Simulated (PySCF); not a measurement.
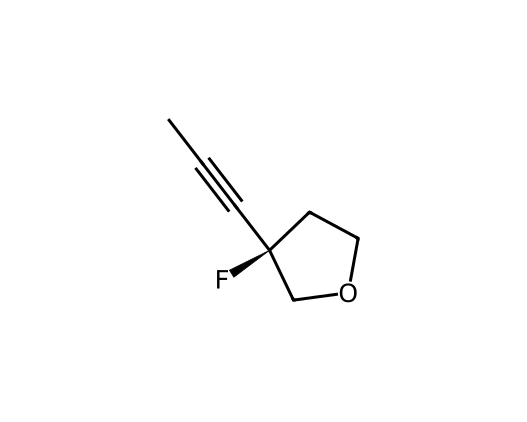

2D structure.

Give its SMILES.

Answer. CC#C[C@]1(F)CCOC1

Give the formula, hydrogens included.

Answer. C7H9FO.

An optimisation with GFN2-xTB gave a structure of which point group?

Answer. C1.

The parts below concern this one geometry. Atoms keep their numbers from picture to picture. The geometry was computed by an optimisation with GFN2-xTB. No frequency run is at hand to confirm it as a minimum.

## Geometry

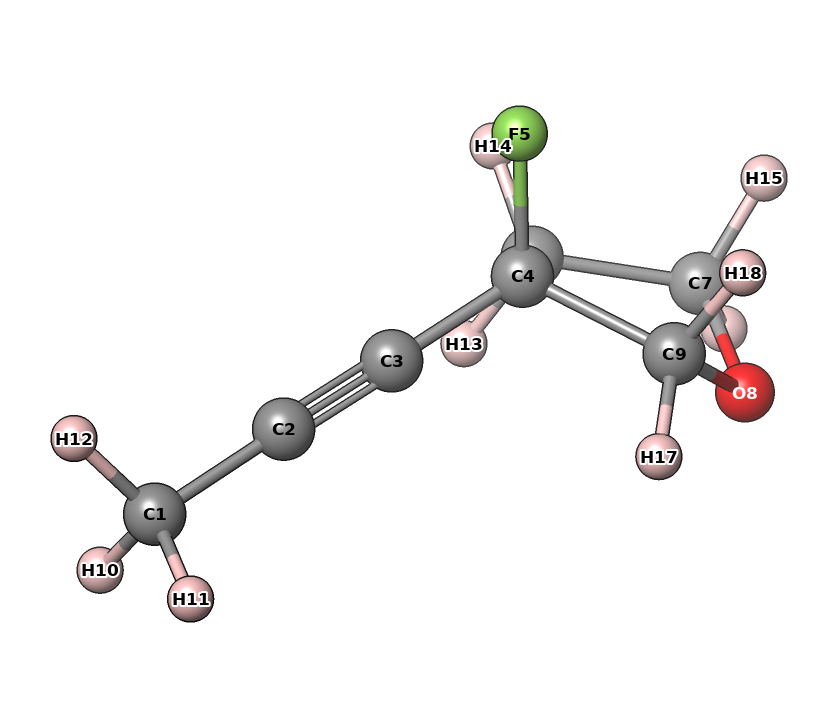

C6 lies behind C4. The molecule seen nearly along the C4–C6 bond, C4 in front. Atoms fade into the background with distance from the viewer. No frequency run is at hand to confirm it as a minimum.

What is the torsion angle F5–C4–C6–C7? The sign is positive where the front bond must turn clockwise to cover the back bond.

Answer. 100°, about perpendicular. The bonds about C4–C6 are eclipsed.

## Electronic properties

No frequency run is at hand to confirm it as a minimum. Properties computed with PBE0/def2-SVPD, gas phase (PySCF 2.14.0). Excitations: vertical, linear response.

Give the LUMO energy (Kohn–Sham orbital) at this level.

Answer. 0.49 eV.

Give the mean static polarisability at this level.

Answer. 85.4 bohr³.

Give the lowest vertical singlet excitation at this level.

Answer. 6.10 eV.

What is the HOMO energy (Kohn–Sham orbital)?

Answer. −7.33 eV.

## NMR shielding

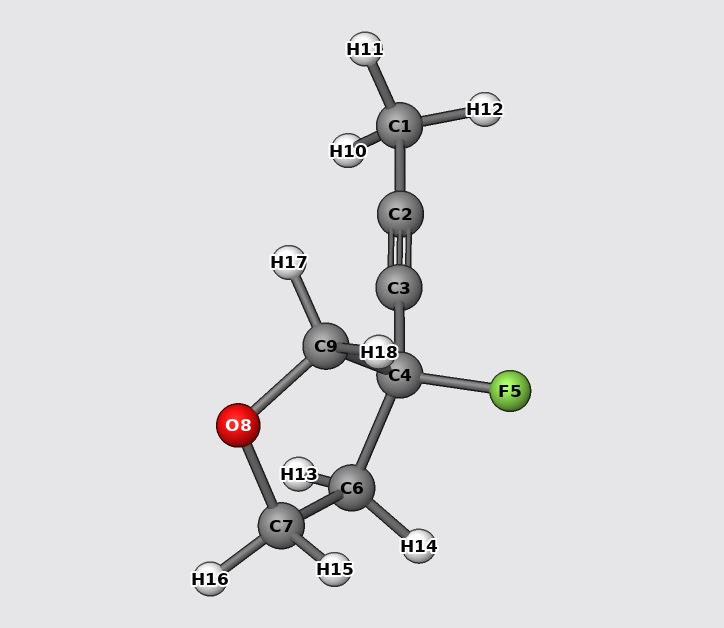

The questions are on isotropic NMR shieldings of the C atoms. No frequency run is at hand to confirm it as a minimum. Properties computed with GIAO PBE0/pcSseg-1 NMR shielding, non-relativistic, gas phase (PySCF 2.14.0).

Give the isotropic NMR shieldings of the C atoms atom by atom.

```tsv
atom	σ (ppm)
C1	182.2
C2	94.8
C3	101.1
C4	90.1
C6	138.3
C7	114.7
C9	98.9
```

## Quadrupole coupling

No frequency run is at hand to confirm it as a minimum. Electric field gradients from the ground-state density, PBE0/pcSseg-1 (PySCF 2.14.0), non-relativistic apart from any core potentials.

Give the largest field-gradient component, the quadrupole coupling constant and the asymmetry for 17O at O8 (Q = −25.6 mb), 2H at H10 (Q = 2.86 mb), 2H at H11 (Q = 2.86 mb).

```csv
atom,V_zz (a.u.),e²qQ/h (MHz),η
O8,−2.048,12.32,0.94
H10,0.309,0.208,0.02
H11,0.308,0.207,0.02
```

Wall times with 18 atoms in the input: PBE0/pcSseg-1 NMR shielding, 31 s; TDDFT PBE0/def2-SVPD, 58 s. They ran on one thread of Arm Neoverse V1. Each time covers all that its run computed. The hosts were shared with other jobs.
